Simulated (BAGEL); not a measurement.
# KF (SMILES [F][K]) at B3LYP/6-31G(d) (density fitting with qzvpp-jkfit, spherical functions)

Aim: the energy change on altering one bond length of KF at B3LYP/6-31G* (density fitting with qzvpp-jkfit, spherical functions), from 2 runs. 

The results are computed with BAGEL 1.2.2.

14 further runs of the same task are left out: 14 set aside as unsound or not needed. Runs told in other sessions of the task aren't counted.

## (1) The molecule

KF: 2 atoms, total charge 0, spin state singlet. SMILES: `[F][K]`. The coordinates come from a PBE0-D4/def2-TZVP relaxation.

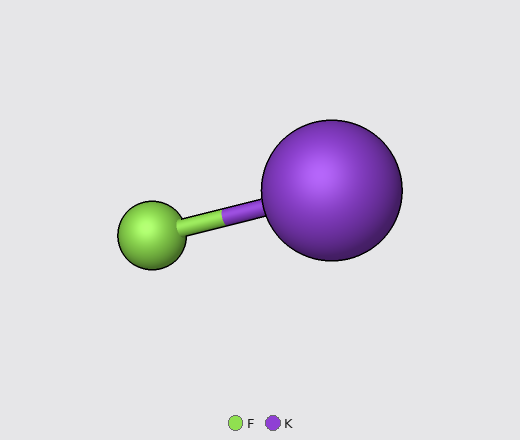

The structure, seen from a chosen angle (fluorine green, potassium purple).

## (2) A single-point energy at B3LYP/6-31G(d) (density fitting with qzvpp-jkfit, spherical functions)

Input file input.json:

```json
{ "bagel": [

{
  "title": "molecule",
  "basis": "6-31gs.json",
  "df_basis": "qzvpp-jkfit",
  "angstrom": "true",
  "geometry": [
    { "atom": "F", "xyz": [       0.946100,      -0.362400,       0.470400 ] },
    { "atom": "K", "xyz": [      -0.916600,       0.302200,      -0.466300 ] }
  ]
},

{
  "title": "ks",
  "xc_func": "b3lyp"
},

{
  "title": "print",
  "file": "orbitals.molden",
  "orbitals": "true"
}

]}
```

The basis set 6-31G* is read from a file made from the Basis Set Exchange's data (not shown).

Launch:

```
$ BAGEL_NUM_THREADS=1 BAGEL input.json > input.out
```

The program printed:

```text
* using 1 threads per process

  ===============================================================
  ===============================================================

  *** Geometry ***

  { "atom" : "F", "xyz" : [      1.787870,     -0.684837,      0.888927 ] },
  { "atom" : "K", "xyz" : [     -1.732123,      0.571075,     -0.881179 ] },

  Number of auxiliary basis functions:      237

  Since a DF basis is specified, we compute 2- and 3-index integrals:
    o Being stored without compression. Storage requirement is 0.004 GB

  Number of basis functions:       46
  Number of electrons      :       28

    * METHOD: MOLECULE                             0.06

  *** Kohn-Sham DFT ***

    * Removing 1734 points whose weight is below 1.00e-10
    * Grid points: 28078

  === Nuclear Repulsion ===
    41.3510079268

       - DIIS with orbital gradients will be used.

  === KS iteration (b3lyp / 6-31gs.json) ===
      0       -658.29086447          0.10194835           0.06
      1       -650.64392823          0.20815884           0.04
      2       -661.31085390          0.11134758           0.04
      3       -665.19858172          0.15690617           0.04
      4       -681.71231973          0.15109067           0.04
      5       -683.25568809          0.15881836           0.04
      6       -683.24057055          0.15845096           0.04
      7       -683.41171951          0.15980856           0.04
      8       -661.94788116          0.11107608           0.04
      9       -675.45408262          0.18589852           0.04
     10       -674.95387091          0.18718662           0.04
     11       -685.17544440          0.15710278           0.04
     12       -678.08204585          0.16999933           0.04
     13       -682.43846742          0.15784645           0.04
     14       -662.39149309          0.11786157           0.04
     15       -676.61386630          0.18199435           0.04
     16       -676.69474764          0.18254442           0.04
     17       -676.85548625          0.18198878           0.04
     18       -674.61624653          0.18881441           0.04
     19       -669.92685712          0.18921703           0.04
     20       -661.73903630          0.11040472           0.04
     21       -681.05811068          0.15935175           0.04
     22       -694.05314681          0.14149752           0.04
     23       -683.59312331          0.15003550           0.04
     24       -679.13887066          0.15815749           0.04
     25       -678.57081801          0.17020922           0.04
     26       -663.62176082          0.12913111           0.04
[... 4 lines of this table left out ...]
     31       -697.07991849          0.09786152           0.04
     32       -682.97203960          0.21929495           0.04
     33       -699.74196473          0.01323884           0.04
     34       -699.77549098          0.00442389           0.04
     35       -699.77864928          0.00140734           0.04
     36       -699.77897603          0.00012108           0.04
     37       -699.77897816          0.00003373           0.04
     38       -699.77897837          0.00000336           0.04
     39       -699.77897837          0.00000030           0.04
     40       -699.77897837          0.00000010           0.04
     41       -699.77897837          0.00000003           0.04
     42       -699.77897837          0.00000002           0.04
     43       -699.77897837          0.00000001           0.04
    * SCF iteration converged.

    * Permanent dipole moment:
           (    2.591597,    -0.924667,     1.303244) a.u.

    * METHOD: KS                                   1.80

    * METHOD: PRINT                                0.01

  ===============================================================
```

Run time: 2 s. Hardware: 1 thread of Arm Neoverse V1, shared host.

## (3) The distorted shape, same level

Input file calc.json:

```json
{ "bagel": [

{
  "title": "molecule",
  "basis": "6-31gs.json",
  "df_basis": "qzvpp-jkfit",
  "angstrom": true,
  "geometry": [
    { "atom": "F", "xyz": [    2.436278,   -0.894086,    1.219769 ] },
    { "atom": "K", "xyz": [   -0.916600,    0.302200,   -0.466300 ] }
  ]
},
{
  "title": "ks",
  "xc_func": "b3lyp"
},
{
  "title": "print",
  "file": "orbitals.molden",
  "orbitals": true
}

]}
```

The basis set 6-31G* is read from a file made from the Basis Set Exchange's data (not shown).

Launch:

```
$ BAGEL_NUM_THREADS=1 BAGEL calc.json > calc.out
```

The program printed:

```text
* using 1 threads per process

  ===============================================================
  ===============================================================

  *** Geometry ***

  { "atom" : "F", "xyz" : [      4.603898,     -1.689578,      2.305029 ] },
  { "atom" : "K", "xyz" : [     -1.732123,      0.571075,     -0.881179 ] },

  Number of auxiliary basis functions:      237

  Since a DF basis is specified, we compute 2- and 3-index integrals:
    o Being stored without compression. Storage requirement is 0.004 GB

  Number of basis functions:       46
  Number of electrons      :       28

    * METHOD: MOLECULE                             0.06

  *** Kohn-Sham DFT ***

    * Removing 1071 points whose weight is below 1.00e-10
    * Grid points: 28741

  === Nuclear Repulsion ===
    22.9726597287

       - DIIS with orbital gradients will be used.

  === KS iteration (b3lyp / 6-31gs.json) ===
      0       -652.71576871          0.08719467           0.06
      1       -645.81715595          0.15880291           0.04
      2       -657.12967975          0.09274354           0.04
      3       -653.27951709          0.10193889           0.04
      4       -698.88160181          0.05440548           0.04
      5       -699.64011113          0.01002187           0.04
      6       -699.63485272          0.01175764           0.04
      7       -699.64396542          0.01155981           0.04
      8       -699.65701408          0.00858444           0.04
      9       -699.67078356          0.00342127           0.04
     10       -699.67354606          0.00072142           0.04
     11       -699.67367617          0.00011955           0.04
     12       -699.67367979          0.00002025           0.04
     13       -699.67367990          0.00000281           0.04
     14       -699.67367990          0.00000066           0.04
     15       -699.67367990          0.00000004           0.04
     16       -699.67367990          0.00000001           0.04
     17       -699.67367990          0.00000000           0.04
    * SCF iteration converged.

    * Permanent dipole moment:
           (    4.497604,    -1.604725,     2.261714) a.u.

    * METHOD: KS                                   0.80

    * METHOD: PRINT                                0.01

  ===============================================================
```

It took 0.99 s on 1 thread of Arm Neoverse V1, shared host.

## (4) Results

Level: B3LYP/6-31G* (density fitting with qzvpp-jkfit, spherical functions).

| quantity | value |
| --- | --- |
| first shape: total energy | -699.77898 Eh |
| first shape: dipole moment | 7.74 D |
| first shape: HOMO energy | -5.75 eV |
| first shape: LUMO energy | -1.35 eV |
| first shape: HOMO–LUMO gap | 4.39 eV |
| distorted shape: total energy | -699.67368 Eh |
| distorted shape: dipole moment | 13.43 D |
| distorted shape: HOMO energy | -3.64 eV |
| distorted shape: LUMO energy | -2.46 eV |
| distorted shape: HOMO–LUMO gap | 1.19 eV |
| energy change with the F1–K2 bond stretched from 2.188 to 3.939 Å | 2.865 eV |

**Reading.** With the F1–K2 bond stretched from 2.188 to 3.939 Å the energy rises by 2.87 eV (276 kJ/mol). The first shape isn't relaxed at this level, so the change isn't measured from a minimum.
